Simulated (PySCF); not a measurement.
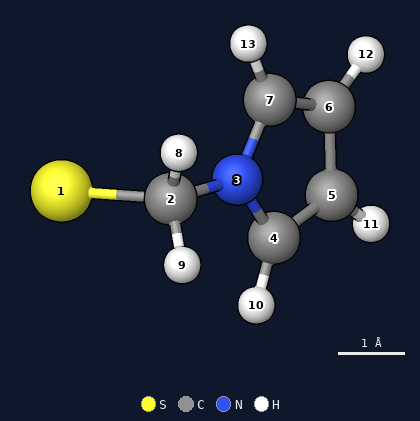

Fig. 1: The structure as given in the input (ball-and-stick view, seen at a tilt; atoms are numbered from 1 in the order of the input).

**NMR shielding calculation, with input and output: C5H6NS (charge −1)**

The run: NMR shielding calculation of C5H6NS, charge −1, SMILES [S-]Cn1cccc1. Method and program: GIAO wB97X/pcSseg-1 NMR shielding, non-relativistic, IEF-PCM benzene (PySCF 2.14.0).

The geometry comes from this level: GFN2-xTB. It belongs to a series of runs on one base structure; here: solvent benzene; wB97X/pcSseg-1; grid level 3. Figures and captions count atoms from 1; the log counts them from 0 in places.

**Output**
```
coarse grid: 11840 points
cycle   1  E = -646.9028427400  dE =  1.524e+00  |g| = 5.260e-01  |ddm| = 3.379e+00
cycle   2  E = -646.9511735429  dE = -4.833e-02  |g| = 4.375e-01  |ddm| = 1.327e+00
cycle   3  E = -646.9926987619  dE = -4.153e-02  |g| = 7.575e-02  |ddm| = 4.941e-01
cycle   4  E = -646.9938826874  dE = -1.184e-03  |g| = 3.900e-02  |ddm| = 1.059e-01
cycle   5  E = -646.9942182420  dE = -3.356e-04  |g| = 6.958e-03  |ddm| = 4.176e-02
cycle   6  E = -646.9942351157  dE = -1.687e-05  |g| = 2.563e-03  |ddm| = 1.702e-02
cycle   7  E = -646.9942375229  dE = -2.407e-06  |g| = 7.727e-04  |ddm| = 5.056e-03
final grid: 162224 points
cycle   8  E = -647.0427524171  dE = -1.097e-04  |g| = 4.404e-03  |ddm| = 4.027e-02
cycle   9  E = -647.0427542109  dE = -1.794e-06  |g| = 3.986e-03  |ddm| = 7.812e-03
cycle  10  E = -647.0427571678  dE = -2.957e-06  |g| = 6.370e-04  |ddm| = 2.663e-03
cycle  11  E = -647.0427572834  dE = -1.156e-07  |g| = 2.508e-04  |ddm| = 1.276e-03
cycle  12  E = -647.0427573007  dE = -1.727e-08  |g| = 5.724e-05  |ddm| = 4.234e-04
cycle  13  E = -647.0427573025  dE = -1.807e-09  |g| = 1.760e-05  |ddm| = 2.162e-04
cycle  14  E = -647.0427573027  dE = -2.105e-10  |g| = 6.600e-06  |ddm| = 8.272e-05
```

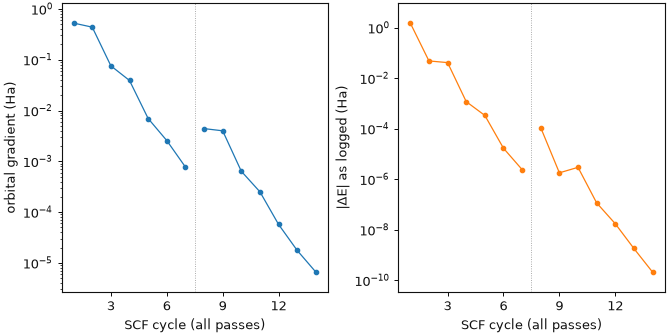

Fig. 2: Convergence of the self-consistent field: orbital gradient and size of the energy change against the SCF cycle. The dotted line marks the change from a coarse to the final integration grid. The first 7 cycles use a coarse grid, the final grid takes over at cycle 8, and the field converges after 14 cycles in all.

```
converged SCF energy = -647.0427573027

GIAO shielding tensors (ppm)
atom      isotropic    diamagn.    paramagn.     s11        s22        s33       span
  0 S      599.081    1056.476    -457.395    317.759    540.299    939.185    621.425
  1 C      135.254     239.399    -104.145    100.942    133.217    171.604     70.663
  2 N       45.786     330.102    -284.316    -31.597     -9.333    178.288    209.885
  3 C       64.159     252.068    -187.909    -11.004     67.459    136.022    147.025
  4 C       80.604     256.860    -176.255      0.318     75.420    166.075    165.757
  5 C       80.632     256.856    -176.225      0.377     75.427    166.090    165.713
  6 C       64.092     252.075    -187.983    -11.074     67.426    135.925    147.000
  7 H       26.614      29.144      -2.530     20.153     27.393     32.297     12.143
  8 H       26.613      29.137      -2.525     20.153     27.389     32.295     12.142
  9 H       25.005      31.954      -6.949     21.729     25.626     27.661      5.933
 10 H       25.852      31.920      -6.068     23.465     25.922     28.168      4.703
 11 H       25.854      31.921      -6.067     23.467     25.923     28.172      4.705
 12 H       25.004      31.954      -6.951     21.728     25.621     27.663      5.935
```

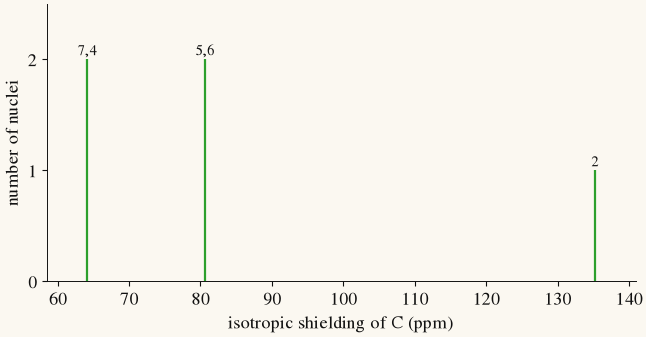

Fig. 3: Isotropic shieldings of the carbon nuclei in this fixed geometry, labelled by atom number; shielding grows to the right, so chemical shift grows to the left. The least shielded is C7 (64.1 ppm), the most shielded C2 (135.3 ppm).

This output came from the following input.

**The input**
```
{"job": {"kind": "nmr", "xc": "wB97X", "basis": "pcSseg-1", "solvent": "benzene", "pop": false, "grid": 3}, "charge": -1, "multiplicity": 1}
S      2.551130    -0.276352     1.582231
C      1.848659    -0.031466    -0.057029
N      0.404408     0.001554    -0.075871
C     -0.407129    -1.072076    -0.204152
C     -1.712504    -0.656043    -0.123617
C     -1.682628     0.735611     0.070209
C     -0.360451     1.102439     0.099320
H      2.209553     0.921501    -0.471216
H      2.172872    -0.847382    -0.719649
H     -0.001101    -2.056965    -0.337924
H     -2.586134    -1.279137    -0.195117
H     -2.528832     1.390477     0.177899
H      0.087769     2.068326     0.237189
```

The first line tells a small driver script what to run in PySCF; the rest is the geometry in Å.

Command:
```bash
OMP_NUM_THREADS=1 python <driver script> task.json out
```

**Results in brief**

```json
{"quantity": "outcome", "value": "converged"}
{"quantity": "total energy", "value": "−647.042757 hartree"}
{"quantity": "HOMO", "value": "−4.96 eV"}
{"quantity": "LUMO", "value": "4.91 eV"}
{"quantity": "isotropic shielding, S", "value": "599.1 ppm"}
{"quantity": "isotropic shielding, C", "value": "64.1 to 135.3 ppm"}
{"quantity": "isotropic shielding, N", "value": "45.8 ppm"}
{"quantity": "isotropic shielding, H", "value": "25.0 to 26.6 ppm"}
{"quantity": "hardware", "value": "1 CPU thread, shared host"}
{"quantity": "wall time", "value": "13 s"}
{"quantity": "peak memory", "value": "0.85 GiB"}
```

**Notes**

Settings noted for this run: solvent benzene; wB97X/pcSseg-1; grid level 3.

Hardware: one thread of AMD EPYC 9R45. The machine was shared with other jobs.
